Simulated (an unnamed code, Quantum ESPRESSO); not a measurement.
# honeycomb BP, 3 layers, AB stacking: response to a perpendicular field, part 4 of 6

Aim: how honeycomb BP, 3 layers, AB stacking screens a field along its normal, and what the field does to its bands.

Quantum ESPRESSO 7.5; plane-wave DFT, PBEsol, GBRV ultrasoft pseudopotentials; geometry and cross-check by the unnamed code with PAW datasets.

So far. Step 5 (Bands along a path: no field): Along this path the valence top lies near K and the conduction bottom at K. Step 6 (Self-consistent run: field 0.1 V/Å): The dipole goes from 0.0000 to 0.0429 e Å, 0.4293 e Å per V/Å.

### Step 7. Electrostatic potential

The input, f1.pot.in:

```
&inputpp
  prefix = 'f1'
  outdir = './out'
  filplot = 'f1.pot.dat'
  plot_num = 11
/
```

On the command line:

```sh
$ OMP_NUM_THREADS=1 mpirun -n 4 pp.x -in f1.pot.in > f1.pot.out
```

Numbers from this step:

```
slope of the potential above                                          : 0.10000 eV/Å
upper vacuum line continued to the top atoms, over the valence top    : 5.134 eV
slope of the potential below                                          : 0.09999 eV/Å
lower vacuum line continued to the bottom atoms, over the valence top : 5.306 eV
```

The slope in the vacuum is 0.100 eV/Å for an applied 0.10 V/Å, as it should be.

### Step 8. SCF with pw.x: field 0.2 V/Å

The input, f2.in:

```
&control
  prefix = 'f2'
  outdir = './out'
  pseudo_dir = './pseudo'
  calculation = 'scf'
  tprnfor = .true.
  tefield = .true.
  dipfield = .true.
/
&system
  ibrav = 0
  nat = 6
  ntyp = 2
  ecutwfc = 40
  ecutrho = 200
  occupations = 'smearing'
  smearing = 'fd'
  degauss = 0.004
  edir = 3
  emaxpos = 0.97
  eopreg = 0.04
  eamp = 0.00388938
/
&electrons
  conv_thr = 1e-09
  mixing_beta = 0.4
  electron_maxstep = 120
  mixing_mode = 'plain'
  startingpot = 'file'
/
ATOMIC_SPECIES
  P   30.9738  p_pbesol_v1.5.uspp.F.UPF
  B   10.8100  b_pbesol_v1.4.uspp.F.UPF
CELL_PARAMETERS angstrom
  3.20152549905800 -0.00000000000000 -0.00000000000000
  -1.60076274952900 2.77260241304788 -0.00000000000000
  -0.00000000000000 -0.00000000000000 23.60000000000000
ATOMIC_POSITIONS crystal
  P   0.666666666667 0.333333333333 0.351918503283
  B   0.333333333333 0.666666666667 0.350950696106
  P   -0.000000000000 -0.000000000000 0.500016022310
  B   0.666666666667 0.333333333333 0.500016080763
  P   0.666666666667 0.333333333333 0.648065616959
  B   0.333333333333 0.666666666667 0.649033080579
K_POINTS automatic
  12 12 1 0 0 0
```

On the command line:

```sh
$ cp -r out/f0.save out/f2.save
$ OMP_NUM_THREADS=1 mpirun -n 4 pw.x -nk 4 -in f2.in > f2.out
```

What it wrote:

```text
[banner, memory and clock lines left out]
Program PWSCF v.7.5 starts
[...]
number of electrons       =        24.00
     number of Kohn-Sham states=           16
     kinetic-energy cutoff     =      40.0000  Ry
     charge density cutoff     =     200.0000  Ry
[...]
number of k points=    74  Fermi-Dirac smearing, width (Ry)=  0.0040
[...]
Dense  grid:    67659 G-vectors     FFT dimensions: (  27,  27, 216)
[...]
The initial density is read from file :
[...]
negative rho (up, down):  1.767E-04 0.000E+00
[...]
Starting wfcs are   24 randomized atomic wfcs
[...]
negative rho (up, down):  1.762E-04 0.000E+00
[...]
estimated scf accuracy    <       0.05300682 Ry
[...]
negative rho (up, down):  1.758E-04 0.000E+00
[...]
estimated scf accuracy    <       3.26427255 Ry
[...]
negative rho (up, down):  1.763E-04 0.000E+00
[...]
estimated scf accuracy    <       0.00618594 Ry
[...]
negative rho (up, down):  1.765E-04 0.000E+00
[...]
estimated scf accuracy    <       0.00403125 Ry
[...]
negative rho (up, down):  1.769E-04 0.000E+00
[...]
estimated scf accuracy    <       0.00266350 Ry
[...]
negative rho (up, down):  1.770E-04 0.000E+00
[...]
estimated scf accuracy    <       0.00128650 Ry
[...]
negative rho (up, down):  1.771E-04 0.000E+00
[...]
estimated scf accuracy    <       0.00088470 Ry
[...]
negative rho (up, down):  1.772E-04 0.000E+00
[...]
estimated scf accuracy    <       0.00038332 Ry
[...]
negative rho (up, down):  1.773E-04 0.000E+00
[...]
estimated scf accuracy    <       0.00018065 Ry
[...]
negative rho (up, down):  1.771E-04 0.000E+00
[...]
estimated scf accuracy    <       0.00000236 Ry
[...]
negative rho (up, down):  1.769E-04 0.000E+00
[...]
estimated scf accuracy    <       0.00000147 Ry
[...]
negative rho (up, down):  1.767E-04 0.000E+00
[...]
estimated scf accuracy    <       0.00000015 Ry
[...]
negative rho (up, down):  1.766E-04 0.000E+00
[...]
estimated scf accuracy    <       0.00000045 Ry
[...]
negative rho (up, down):  1.765E-04 0.000E+00
[...]
estimated scf accuracy    <       0.00000033 Ry
[...]
negative rho (up, down):  1.765E-04 0.000E+00
[...]
estimated scf accuracy    <       0.00000012 Ry
[...]
negative rho (up, down):  1.764E-04 0.000E+00
[...]
estimated scf accuracy    <       0.00000002 Ry
[...]
negative rho (up, down):  1.764E-04 0.000E+00
[...]
Computed dipole along edir(3) :
        Dipole                0.1623 Ry au,          0.4124 Debye
        Dipole field          0.0014 Ry au,
        E field amplitude [Ha a.u.]:  3.8894E-03
        Potential amp.        0.2095 Ry
        Total length         42.8136 bohr
[...]
the Fermi energy is    -0.1020 ev
!    total energy              =     -65.49496362 Ry
     estimated scf accuracy    <          3.4E-10 Ry
     smearing contrib. (-TS)   =      -0.00000558 Ry
     internal energy E=F+TS    =     -65.49495804 Ry
[...]
one-electron contribution =    -554.04491997 Ry
     hartree contribution      =     282.51740830 Ry
     xc contribution           =     -26.36038000 Ry
     ewald contribution        =     232.39396180 Ry
     electric field correction =      -0.00102818 Ry
     convergence has been achieved in  17 iterations
     negative rho (up, down):  1.764E-04 0.000E+00
[...]
Total force =     0.002104     Total SCF correction =     0.000046
[...]
```

Read from the output:

| Property | Result |
| --- | --- |
| free energy | -891.1044 eV |
| Fermi energy | -0.102 eV |
| dipole along the normal | 0.08586 e·Å |
| valence top, on the run's zero | -0.4985 eV |
| conduction bottom, on the run's zero | 0.2113 eV |
| gap by band count | 0.7097 eV |

The dipole goes from 0.0000 to 0.0859 e Å, 0.4293 e Å per V/Å.

### Step 9. Electrostatic potential

The input, f2.pot.in:

```
&inputpp
  prefix = 'f2'
  outdir = './out'
  filplot = 'f2.pot.dat'
  plot_num = 11
/
```

On the command line:

```sh
$ OMP_NUM_THREADS=1 mpirun -n 4 pp.x -in f2.pot.in > f2.pot.out
```

Read from the output:

- slope of the potential above: 0.2000 eV/Å
- upper vacuum line continued to the top atoms, over the valence top: 5.050 eV
- slope of the potential below: 0.2000 eV/Å
- lower vacuum line continued to the bottom atoms, over the valence top: 5.393 eV

The slope in the vacuum is 0.200 eV/Å for an applied 0.20 V/Å, as it should be.

### Step 10. Band structure: field 0.2 V/Å

The input, f2.bands.in:

```
&control
  prefix = 'f2.bands'
  outdir = './out'
  pseudo_dir = './pseudo'
  calculation = 'bands'
  tefield = .true.
  dipfield = .true.
/
&system
  ibrav = 0
  nat = 6
  ntyp = 2
  ecutwfc = 40
  ecutrho = 200
  occupations = 'smearing'
  smearing = 'fd'
  degauss = 0.004
  edir = 3
  emaxpos = 0.97
  eopreg = 0.04
  eamp = 0.00388938
  nbnd = 18
/
&electrons
  conv_thr = 1e-07
  mixing_beta = 0.4
  electron_maxstep = 120
  mixing_mode = 'local-TF'
/
ATOMIC_SPECIES
  P   30.9738  p_pbesol_v1.5.uspp.F.UPF
  B   10.8100  b_pbesol_v1.4.uspp.F.UPF
CELL_PARAMETERS angstrom
  3.20152549905800 -0.00000000000000 -0.00000000000000
  -1.60076274952900 2.77260241304788 -0.00000000000000
  -0.00000000000000 -0.00000000000000 23.60000000000000
ATOMIC_POSITIONS crystal
  P   0.666666666667 0.333333333333 0.351918503283
  B   0.333333333333 0.666666666667 0.350950696106
  P   -0.000000000000 -0.000000000000 0.500016022310
  B   0.666666666667 0.333333333333 0.500016080763
  P   0.666666666667 0.333333333333 0.648065616959
  B   0.333333333333 0.666666666667 0.649033080579
K_POINTS crystal_b
4
  0.0000000000 0.0000000000 0.0000000000 14
  0.5000000000 0.0000000000 0.0000000000 14
  0.3333333333 0.3333333333 0.0000000000 14
  0.0000000000 0.0000000000 0.0000000000 1
```

On the command line:

```sh
$ cp -r out/f2.save out/f2.bands.save
$ cp out/f2.xml out/f2.bands.xml
$ OMP_NUM_THREADS=1 mpirun -n 4 pw.x -nk 4 -in f2.bands.in > f2.bands.out
```

What it wrote:

```text
[banner, memory and clock lines left out]
Program PWSCF v.7.5 starts
[citation notice left out]

[...]
bravais-lattice index     =            0
     lattice parameter (alat)  =       6.0500  a.u.
     unit-cell volume          =    1413.6867 (a.u.)^3
     number of atoms/cell      =            6
     number of atomic types    =            2
     number of electrons       =        24.00
     number of Kohn-Sham states=           18
     kinetic-energy cutoff     =      40.0000  Ry
     charge density cutoff     =     200.0000  Ry
     Exchange-correlation= SLA  PW   PSX  PSC
                           (   1   4  10   8   0   0   0)

[...]
PseudoPot. # 1 for P  read from file:
     ./pseudo/p_pbesol_v1.5.uspp.F.UPF
     Pseudo is Ultrasoft + core correction, Zval =  5.0
     Generated by new atomic code, or converted to UPF format
     Using radial grid of  903 points,  6 beta functions with:
                l(1) =   0
                l(2) =   0
                l(3) =   1
                l(4) =   1
                l(5) =   2
                l(6) =   2
     Q(r) pseudized with  8 coefficients,  rinner =    1.300   1.300   1.300
                                                       1.300   1.300

     PseudoPot. # 2 for B  read from file:
     ./pseudo/b_pbesol_v1.4.uspp.F.UPF
     Pseudo is Ultrasoft + core correction, Zval =  3.0
     Generated by new atomic code, or converted to UPF format
     Using radial grid of  781 points,  4 beta functions with:
                l(1) =   0
                l(2) =   0
                l(3) =   1
                l(4) =   1
     Q(r) pseudized with  8 coefficients,  rinner =    1.100   1.100   1.100

     atomic species   valence    mass     pseudopotential
     P                 5.00    30.97380     P ( 1.00)
     B                 3.00    10.81000     B ( 1.00)

     No symmetry found

[...]
number of k points=    43  Fermi-Dirac smearing, width (Ry)=  0.0040
[...]
Dense  grid:    67659 G-vectors     FFT dimensions: (  27,  27, 216)

     Smooth grid:    48251 G-vectors     FFT dimensions: (  25,  25, 180)

     The potential is recalculated from file :
     ./out/f2.bands.save/charge-density

     negative rho (up, down):  1.764E-04 0.000E+00

     Adding external electric field

     Computed dipole along edir(3) :
        Dipole                0.1623 Ry au,          0.4124 Debye
        Dipole field          0.0014 Ry au,

        E field amplitude [Ha a.u.]:  3.8894E-03
        Potential amp.        0.2095 Ry
        Total length         42.8136 bohr

     Starting wfcs are   24 randomized atomic wfcs

     Band Structure Calculation
     Davidson diagonalization with overlap
     c_bands:  1 eigenvalues not converged

     ethr =  4.17E-10,  avg # of iterations = 76.5

     End of band structure calculation

          k = 0.0000 0.0000 0.0000 (  5945 PWs)   bands (ev):

   -14.4026 -14.2060 -13.9449  -5.6577  -4.7266  -3.4999  -2.2120  -2.2120
    -2.0316  -2.0316  -1.9801  -1.9801   3.2410   3.9039   4.0497   4.0497
     4.2234   4.2234

          k = 0.0357 0.0206 0.0000 (  5961 PWs)   bands (ev):

   -14.3829 -14.1863 -13.9255  -5.6358  -4.7054  -3.4796  -2.3180  -2.2533
    -2.1395  -2.0821  -2.0742  -2.0185   3.2634   3.9202   4.0010   4.1319
     4.1667   4.2827

[...]
```

Numbers from this step:

```
valence top, on the run's zero       : -0.4176 eV
conduction bottom, on the run's zero : 0.2109 eV
gap by band count                    : 0.6286 eV
```

Band numbers count within the set of bands kept for display. The electronic bands at the labelled points (eV, zero at the highest filled level of the SCF mesh; v1 is the highest filled band, c1 the lowest empty one):

| point | v4 | v3 | v2 | v1 | c1 | c2 | c3 | c4 |
| --- | --- | --- | --- | --- | --- | --- | --- | --- |
| Γ | -1.53 | -1.53 | -1.48 | -1.48 | 3.74 | 4.40 | 4.55 | 4.55 |
| M | -3.46 | -1.66 | -1.08 | -0.80 | 1.33 | 1.52 | 1.99 | 2.62 |
| K | -6.21 | -0.55 | 0.00 | 0.00 | 0.71 | 0.94 | 1.54 | 5.77 |
| Γ | -1.53 | -1.53 | -1.48 | -1.48 | 3.74 | 4.40 | 4.55 | 4.55 |

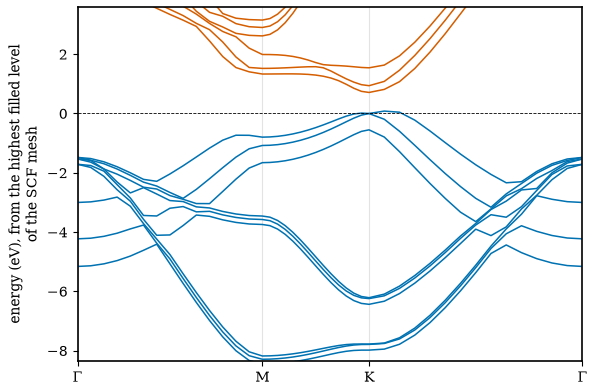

Electronic bands along the path; lines of filled and empty bands in two colours.

Upper empty bands that drop with the field can be states of the vacuum, held by the sawtooth; they depend on the cell's width.

Along this path the valence top lies near K and the conduction bottom at K.

### Step 11. SCF with pw.x: field -0.2 V/Å

f3.in is the input of step 8 with these lines changed:

```diff
@@ -1,3 +1,3 @@
 &control
-  prefix = 'f2'
+  prefix = 'f3'
   outdir = './out'
@@ -21,3 +21,3 @@
   eopreg = 0.04
-  eamp = 0.00388938
+  eamp = -0.00388938
 /
```

On the command line:

```sh
$ cp -r out/f0.save out/f3.save
$ OMP_NUM_THREADS=1 mpirun -n 4 pw.x -nk 4 -in f3.in > f3.out
```

What it wrote:

```text
[banner, memory and clock lines left out]
Program PWSCF v.7.5 starts
[...]
number of electrons       =        24.00
     number of Kohn-Sham states=           16
     kinetic-energy cutoff     =      40.0000  Ry
     charge density cutoff     =     200.0000  Ry
[...]
number of k points=    74  Fermi-Dirac smearing, width (Ry)=  0.0040
[...]
Dense  grid:    67659 G-vectors     FFT dimensions: (  27,  27, 216)
[...]
The initial density is read from file :
[...]
negative rho (up, down):  1.767E-04 0.000E+00
[...]
Starting wfcs are   24 randomized atomic wfcs
[...]
negative rho (up, down):  1.762E-04 0.000E+00
[...]
estimated scf accuracy    <       0.05306303 Ry
[...]
negative rho (up, down):  1.758E-04 0.000E+00
[...]
estimated scf accuracy    <       3.26775987 Ry
[...]
negative rho (up, down):  1.763E-04 0.000E+00
[...]
estimated scf accuracy    <       0.00619463 Ry
[...]
negative rho (up, down):  1.765E-04 0.000E+00
[...]
estimated scf accuracy    <       0.00402433 Ry
[...]
negative rho (up, down):  1.769E-04 0.000E+00
[...]
estimated scf accuracy    <       0.00265684 Ry
[...]
negative rho (up, down):  1.770E-04 0.000E+00
[...]
estimated scf accuracy    <       0.00129266 Ry
[...]
negative rho (up, down):  1.771E-04 0.000E+00
[...]
estimated scf accuracy    <       0.00088029 Ry
[...]
negative rho (up, down):  1.771E-04 0.000E+00
[...]
estimated scf accuracy    <       0.00038383 Ry
[...]
negative rho (up, down):  1.772E-04 0.000E+00
[...]
estimated scf accuracy    <       0.00017754 Ry
[...]
negative rho (up, down):  1.771E-04 0.000E+00
[...]
estimated scf accuracy    <       0.00000491 Ry
[...]
negative rho (up, down):  1.768E-04 0.000E+00
[...]
estimated scf accuracy    <       0.00000127 Ry
[...]
negative rho (up, down):  1.767E-04 0.000E+00
[...]
estimated scf accuracy    <       0.00000016 Ry
[...]
negative rho (up, down):  1.766E-04 0.000E+00
[...]
estimated scf accuracy    <       0.00000049 Ry
[...]
negative rho (up, down):  1.765E-04 0.000E+00
[...]
estimated scf accuracy    <       0.00000041 Ry
[...]
negative rho (up, down):  1.765E-04 0.000E+00
[...]
estimated scf accuracy    <       0.00000014 Ry
[...]
negative rho (up, down):  1.764E-04 0.000E+00
[...]
Computed dipole along edir(3) :
        Dipole               -0.1622 Ry au,         -0.4123 Debye
        Dipole field         -0.0014 Ry au,
        E field amplitude [Ha a.u.]: -3.8894E-03
        Potential amp.       -0.2096 Ry
        Total length         42.8136 bohr
[...]
the Fermi energy is    -0.1615 ev
!    total energy              =     -65.49496336 Ry
     estimated scf accuracy    <          7.8E-10 Ry
     smearing contrib. (-TS)   =      -0.00000560 Ry
     internal energy E=F+TS    =     -65.49495776 Ry
[...]
one-electron contribution =    -554.04481887 Ry
     hartree contribution      =     282.51730667 Ry
     xc contribution           =     -26.36037946 Ry
     ewald contribution        =     232.39396180 Ry
     electric field correction =      -0.00102791 Ry
     convergence has been achieved in  16 iterations
     negative rho (up, down):  1.764E-04 0.000E+00
[...]
Total force =     0.002099     Total SCF correction =     0.000050
[...]
```

This step gave:

```
Fermi energy                         : -0.1615 eV
dipole along the normal              : -0.08584 e·Å
valence top, on the run's zero       : -0.5579 eV
conduction bottom, on the run's zero : 0.1516 eV
gap by band count                    : 0.7095 eV
```

The dipole goes from 0.0000 to -0.0858 e Å, 0.4292 e Å per V/Å.

### Step 12. Potential by pp.x

The input, f3.pot.in:

```
&inputpp
  prefix = 'f3'
  outdir = './out'
  filplot = 'f3.pot.dat'
  plot_num = 11
/
```

On the command line:

```sh
$ OMP_NUM_THREADS=1 mpirun -n 4 pp.x -in f3.pot.in > f3.pot.out
```

Read from the output:

```
slope of the potential above                                          : -0.2000 eV/Å
upper vacuum line continued to the top atoms, over the valence top    : 5.393 eV
slope of the potential below                                          : -0.2000 eV/Å
lower vacuum line continued to the bottom atoms, over the valence top : 5.050 eV
```

The slope in the vacuum is -0.200 eV/Å for an applied -0.20 V/Å, as it should be.

Each curve counts from the valence top of its own run.

The potential energy (potential at 0 V/Å) oscillates, so the rows of the table below give means over windows of 2.5 Å about each position, cut where the curve ends. Its maxima inside the range that stand out by 2 % of the span (Å: eV): 10.1: 4.63, 13.5: 4.63. Its minima: 8.3: -22.2, 11.8: -22.1, 15.3: -22.2.

The runs together. Potential energy against z; means over each step:

| z (Å) | potential at 0 V/Å (eV) | potential at 0.1 V/Å (eV) | potential at 0.2 V/Å (eV) | potential at -0.2 V/Å (eV) |
| --- | --- | --- | --- | --- |
| 0.0 | 5.22 | 4.58 | 3.93 | 6.51 |
| 2.5 | 5.22 | 4.73 | 4.24 | 6.21 |
| 5.0 | 5.20 | 4.96 | 4.71 | 5.69 |
| 7.5 | -5.57 | -5.63 | -5.70 | -5.44 |
| 10.0 | 1.13 | 1.10 | 1.08 | 1.17 |
| 12.5 | -6.08 | -6.07 | -6.06 | -6.09 |
| 15.0 | -7.31 | -7.27 | -7.22 | -7.40 |
| 17.5 | 4.64 | 4.78 | 4.93 | 4.36 |
| 20.0 | 5.22 | 5.60 | 5.99 | 4.46 |
| 22.5 | 5.22 | 5.71 | 6.21 | 4.24 |

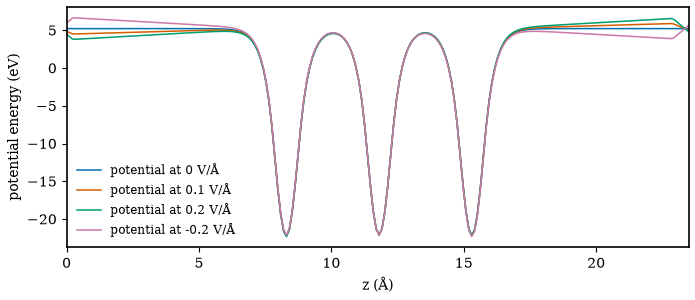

Potential energy, plotted against z.

(Continued in part 5 of 6.)

[Logs are printed without paths, hosts, clocks, repeated set-up lines and the standing remarks that a program may print on its own settings, such as how far it seeks lower states.]

[Hosts, paths, dates, database ids (printed as entryN), source tags and the programs' standing remarks are cut or masked in the printed files.]

[Maps of the electrostatic potential energy from the unnamed code leave out the sawtooth potential of an applied field or a dipole correction, so their vacuum need not be flat; planar profiles and work functions include it.]
